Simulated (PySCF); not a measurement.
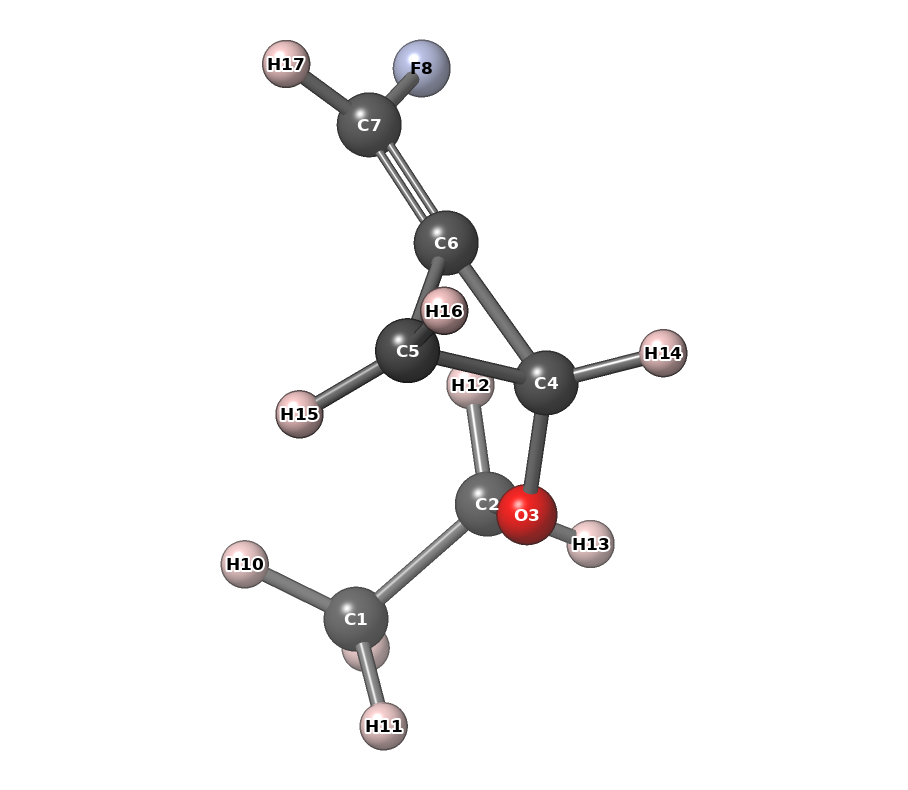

C2 lies behind O3. The molecule seen a little off the O3–C2 bond, O3 in front. Distant atoms are faded towards the background colour. Geometry: a frame of a GFN2-xTB molecular-dynamics simulation, not a minimum.

### What is the torsion angle C4–O3–C2–C1? The sign is positive where the front bond must turn clockwise to cover the back bond.

−133°, anticlinal.

Timing: the PBE0/pcSseg-1 NMR shielding run behind this (17 atoms in its input) took 73 s on one thread (processor not recorded).
